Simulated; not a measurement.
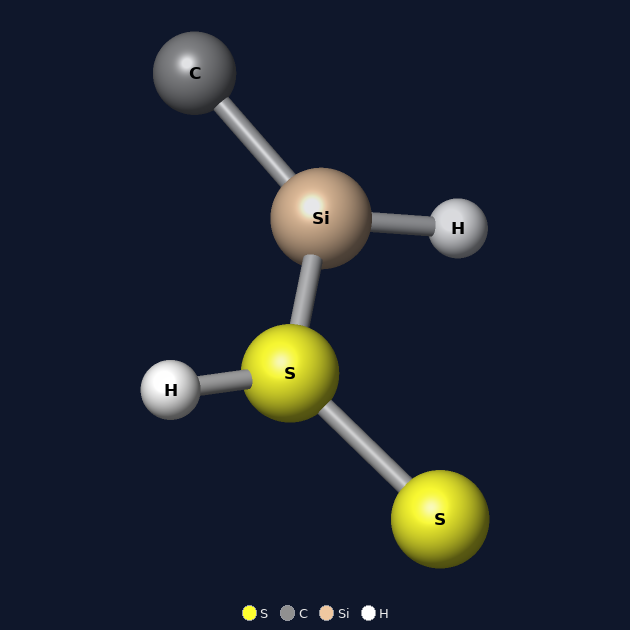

Starting geometry of the run.

Input:

```yaml
crystal:
  periodic: [false, false, false]
  atoms:
    - {symbol: S, position_ang: [-1.102736, 2.424196, -0.300442]}
    - {symbol: C, position_ang: [1.038128, -2.339372, 0.402489]}
    - {symbol: Si, position_ang: [0.141794, -0.630168, 0.618939]}
    - {symbol: S, position_ang: [-0.109293, 0.625807, -0.735035]}
    - {symbol: H, position_ang: [0.353589, 0.363938, -1.986740]}
    - {symbol: H, position_ang: [-0.461423, -0.077495, 1.855156]}
basis:
  gaussian: {orbitals: def2-SVP}
hamiltonian: {xc: pbe, dispersion: d4}
relax: {f_tol: 0.03, max_steps: 250}
```

Command:

```sh
dft run in.yaml --threads 2 --pin off --events-out ev --progress --plain --max-ram 4352MiB
```

Output (its end):

```
mean field -30590.68564062 eV, -1124.1869621814 hartree, gradient 1.2e-5 eV, S^2 0.000000; 2 other end points of the search recorded, 0 dependent functions left out
the calculation of the forces begins
reference -30590.68566989 eV, -1124.1869632569 hartree; 27, 27 occupied and 51, 51 virtual orbitals, 880 factors
Total energy: -30590.87870667 eV, -1124.1940572276 hartree
Atom 0 at     0.125949     2.279374    -2.016876 Å, force     0.008844     0.002319    -0.005229 eV/Å
Atom 1 at     0.064252    -0.020505     0.020010 Å, force     0.008619    -0.009561     0.009153 eV/Å
Atom 2 at    -0.949180    -1.134827     1.165674 Å, force    -0.011584    -0.000128     0.003081 eV/Å
Atom 3 at    -0.863926     1.082793    -0.830818 Å, force    -0.026244     0.004213    -0.000206 eV/Å
Atom 4 at     1.156948     0.006735    -0.158401 Å, force     0.018152     0.004279    -0.004209 eV/Å
Atom 5 at     0.326016    -1.846664     1.674778 Å, force     0.002214    -0.001122    -0.002590 eV/Å
Dipole moment:     0.132713    -0.067711     0.039435 e Å
```

Timing: the run behind this (6 atoms in its input) took 82 s of wall time on 2 threads of Arm Neoverse N1. The host was shared, and the program was a development build.
